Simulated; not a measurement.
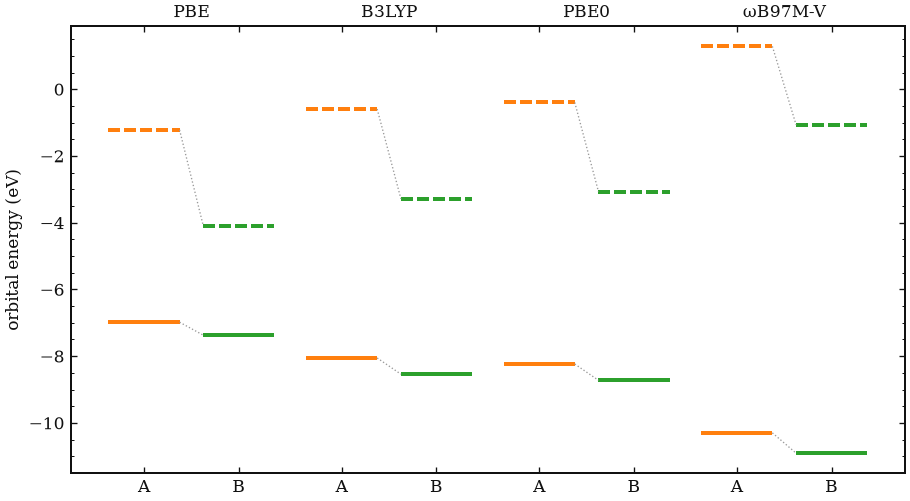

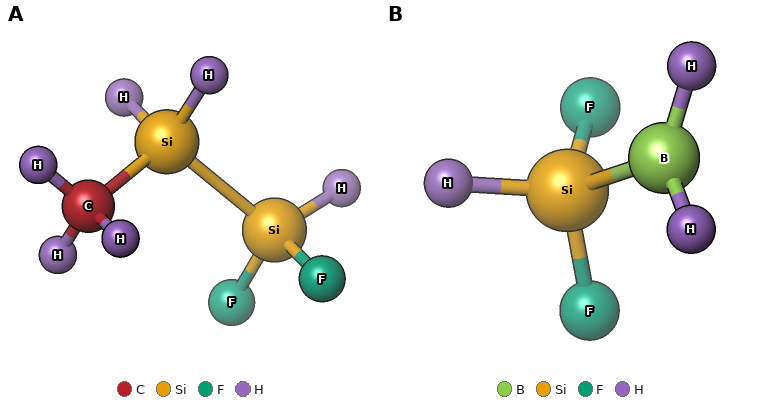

One change: A, CH₆F₂Si₂ (SMILES C[SiH2][SiH](F)F), becomes B, BSiH₃F₂ (SMILES B[SiH](F)F). CH₅Si (bound through Si) on Si is replaced by BH₂. HOMO (solid) and LUMO (dashed) computed in def2-TZVPP at PBE0-D4/def2-TZVP geometries, both minima by their frequencies, gas phase. Empty levels above zero depend strongly on the basis.

Q: What does the change do to HOMO and LUMO?

A: PBE: the HOMO falls by 0.39 eV, the LUMO falls by 2.88 eV, and the separation goes from 5.76 to 3.28 eV. B3LYP: the HOMO falls by 0.49 eV, the LUMO falls by 2.69 eV, and the separation goes from 7.46 to 5.26 eV. PBE0: the HOMO falls by 0.49 eV, the LUMO falls by 2.67 eV, and the separation goes from 7.84 to 5.65 eV. ωB97M-V: the HOMO falls by 0.61 eV, the LUMO falls by 2.35 eV, and the separation goes from 11.58 to 9.84 eV.

Q: Do the functionals agree on the effect?

A: They agree on the direction for both levels; the HOMO shift lies between −0.61 and −0.39 eV and the LUMO shift between −2.88 and −2.35 eV, while the separations themselves differ by up to 6.6 eV between functionals.

Known limits of this run: one conformer of each flexible molecule.
